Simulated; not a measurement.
# C4H4CoN4O2 (charge −1): what the fields show

Input

```
crystal:
  periodic: [false, false, false]
  atoms:
    - {symbol: Co, position_ang: [-0.000177, -0.000265, 0.000236]}
    - {symbol: O, position_ang: [0.011191, 0.085545, 2.002548]}
    - {symbol: H, position_ang: [-0.967669, 0.004545, 2.113904]}
    - {symbol: H, position_ang: [0.164503, 1.060150, 2.062400]}
    - {symbol: O, position_ang: [-0.008900, -0.088060, -2.002469]}
    - {symbol: H, position_ang: [-0.159568, -1.063358, -2.060681]}
    - {symbol: H, position_ang: [0.970228, -0.005266, -2.111370]}
    - {symbol: C, position_ang: [1.900313, -0.057227, -0.164810]}
    - {symbol: N, position_ang: [3.034579, -0.084207, -0.493873]}
    - {symbol: C, position_ang: [-1.900821, 0.058612, 0.166416]}
    - {symbol: N, position_ang: [-3.034695, 0.088880, 0.496539]}
    - {symbol: C, position_ang: [0.073360, 1.905551, 0.073955]}
    - {symbol: N, position_ang: [0.132841, 3.054002, 0.344329]}
    - {symbol: C, position_ang: [-0.076108, -1.905981, -0.075619]}
    - {symbol: N, position_ang: [-0.139069, -3.052913, -0.351496]}
basis:
  gaussian: {orbitals: def2-TZVPD, initial_orbitals: start.molden}
total_charge: -1
hamiltonian: {xc: pbe0, dispersion: d4}
scf: {omitted_lower_state_checks: [starts]}
output: {orbitals: {seedname: orbitals}}
```

Run with:

```sh
dft run in.yaml --threads 4 --pin off --events-out ev --progress --plain --max-ram 9574MiB
```

Geometry: PBE-D4/def2-SVP.

The calculation used an electronic-structure code, RKS PBE0-D4/def2-TZVPD.

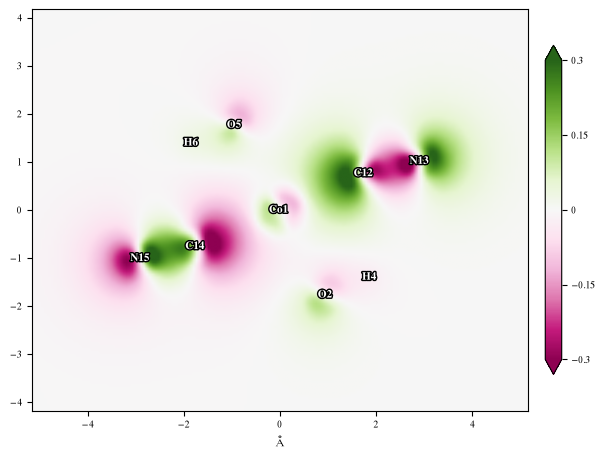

Figure 1. The HOMO−1 on the plane of atoms O5, Co1 and C14 (values in Å⁻³ᐟ²; the overall sign is arbitrary).

Question: Where does this orbital lie, and at what energy?

Answer: It lies mainly on N13 (about 15 %), N15 (about 15 %), N11 (about 15 %), N9 (about 15 %), C8 (about 10 %), C14 (about 10 %), C10 (about 10 %) and C12 (about 10 %); it is ungerade (odd under inversion). Its energy is −5.17 eV.

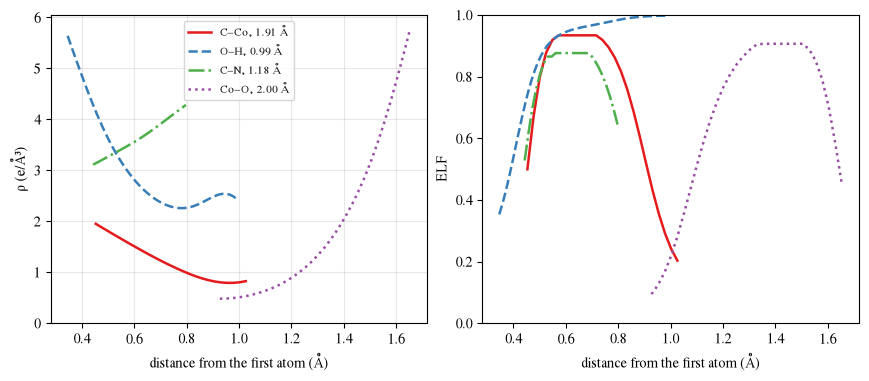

Figure 2. Electron density and ELF along straight lines between neighbouring atoms. The curves leave out the atomic cores.

Question: Compare the contacts.

Answer: C–Co (1.91 Å): ρ is about 0.79 e/Å³ halfway; the ELF peaks at about 0.95 in the valence shell of C, 0.6 Å from its nucleus, and is about 0.35 at the midpoint.
O–H (0.99 Å): the density is about 3.7 e/Å³ at the midpoint; the ELF climbs to about 1 towards the hydrogen, as it does in any bond to H (an ordinary covalent bond to hydrogen).
C–N (1.18 Å): ρ at the midpoint is about 3.5 e/Å³; the ELF peaks at about 0.90 between the atoms (a short, multiple covalent bond).
Co–O (2.00 Å): ρ at the midpoint is about 0.51 e/Å³; the ELF peaks at about 0.90 in the valence shell of O, 0.7 Å from its nucleus, and is about 0.20 at the midpoint.

The PBE0-D4/def2-TZVPD single point behind this (15 atoms in its input) took 55 s of wall time on 4 threads of AMD EPYC 7R43. The host was shared, and the program was a development build.
